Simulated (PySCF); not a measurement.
**HO2Tl: density, localisation and related maps**

Input file:

```
mol = gto.M(atom='''
Tl    -0.07534     0.00345     0.51139
O      1.77913     0.00365     0.13314
O     -2.03816    -0.01211     1.03817
H     -2.57821     0.09408     0.24237''',
    basis={'Tl': 'def2-SVP', 'O': 'def2-SVP', 'H': 'def2-SVP'},
    ecp={'Tl': 'def2-SVP'},
    charge=0, spin=0)
mf = dft.RKS(mol, xc='PBE0')
mf.grids.atom_grid = (75, 302)  # f atoms: at least (60, 302), unpruned
mf = mf.density_fit()  # Tl def2-universal-JKFIT, O def2-universal-JKFIT, H def2-universal-JKFIT
mf.conv_tol = 1e-09; mf.max_cycle = 55
mf.kernel(dm0)
```

Launched as:

```sh
OMP_NUM_THREADS=2 python run.py
```

Core potentials replace the inner electrons of Tl.

The calculation used PySCF, RKS PBE0, Tl def2-SVP with ECP60, O def2-SVP, H def2-SVP; non-relativistic Hamiltonian with scalar-relativistic core potentials where named; density fitting.

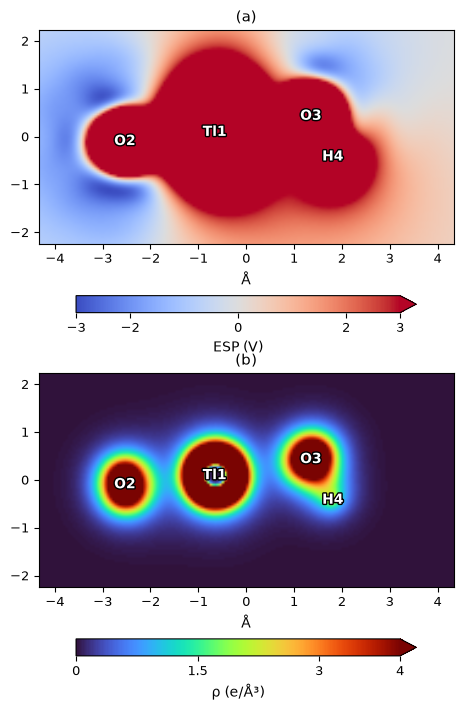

Figure 1. (a) electrostatic potential; (b) electron density on the molecular plane.

Describe what can be read from this map.

- The section cuts through Tl, O and H sites.
- Tl–O (1.89 Å): the density is about 1.2 e/Å³ at the midpoint, with its minimum of 1 e/Å³ about 1.0 Å from Tl.
- O–H (0.97 Å): ρ at the midpoint is about 3.6 e/Å³.
- Tl–O (2.03 Å): ρ is about 0.83 e/Å³ halfway.
- In this plane, outside the dense part of the molecule, the potential is most negative (−2.9 V) near O2.

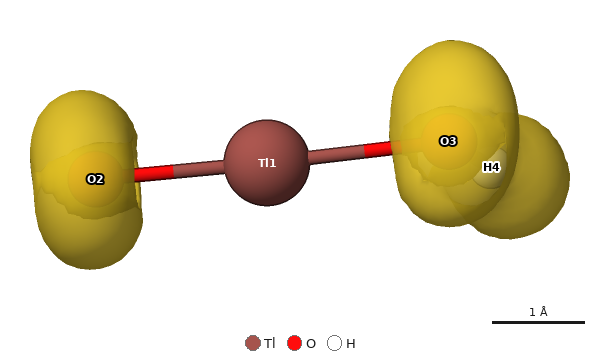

Figure 2. Isosurface of the ELF at 0.75 (yellow), seen at an oblique angle. Only the valence region is drawn (cores and ρ < 0.01 e/Å³ removed).

Identify the bonds, lone pairs and shells in this picture.

At this value the surface marks out one region wrapped around O (its valence shell) and one joined region spread over several atoms (H, O), in which their bonds and any lone pairs are merged.


Tl–O (1.89 Å): the ELF peaks at about 0.65 in the valence shell of O, 0.6 Å from its nucleus, and drops to about 0.25 between the two atoms. O–H (0.97 Å): the ELF climbs to about 1 towards the hydrogen, as it does in any bond to H: a covalent bond by its length.

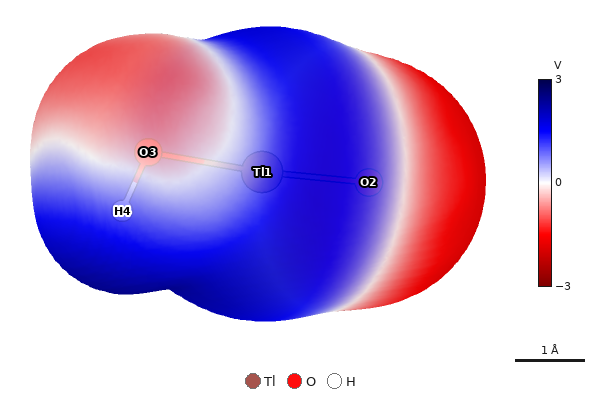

Figure 3. The electrostatic potential painted on the density surface at 0.001 e/bohr³, seen at a tilt; red is negative and blue positive.

Describe the electrostatic potential map.

The most negative region (about −1.8 V, or −42 kcal/mol for a unit charge) lies over O2, the most positive (about +2.4 V, or +55 kcal/mol for a unit charge) over Tl1 and H4. O2 is a likely acceptor of a hydrogen bond.

How polar is the molecule by this calculation?

Its dipole moment is 3.66 D.

Run time: the PySCF run behind this (4 atoms in its input) needed 3 s of wall time on 2 threads of Arm Neoverse V1. The host was shared with other jobs, which can slow a run.
